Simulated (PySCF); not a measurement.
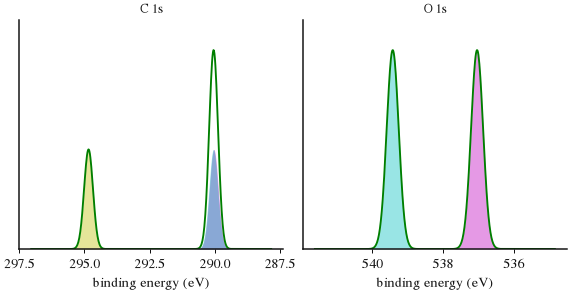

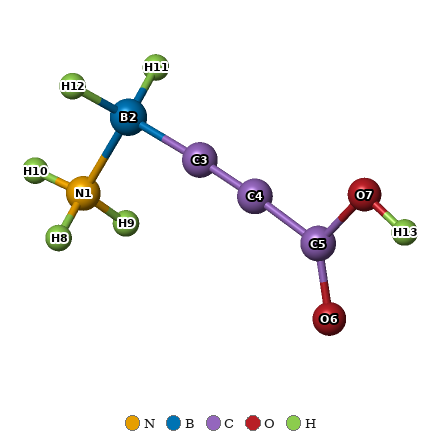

Simulated XPS of C₃H₆BNO₂, SMILES [NH3+][BH2-]C#CC(=O)O. Vertical core-electron binding energies by ΔSCF (B3LYP, pcX-2 on the ionised atom, pcseg-1 elsewhere, spin-free X2C; PySCF 2.14.0, at a PBE0-D3(BJ)/def2-SVP geometry (no frequency check)), gas phase, against the vacuum level. One atom of each kind was ionised; within a panel, areas follow the number of like atoms, each panel is scaled alone, Gaussians of 0.4 eV full width. Only the regions named are shown. Lines closer than the width merge in the curve.

> Assign the components.

```csv
level,atoms,binding energy (eV)
C 1s,C5,294.8
C 1s,C4,290.1
C 1s,C3,290.0
O 1s,O7,539.4
O 1s,O6,537.0
```

> How large is the chemical shift across the C 1s region?

4.8 eV, from C3 at 290.0 eV to C5 at 294.8 eV.

The PySCF run behind this (13 atoms in its input) needed 63 s (wall time) on one thread of Arm Neoverse V2, with a peak memory of 0.7 GiB. The host was shared with other jobs, which can slow a run.
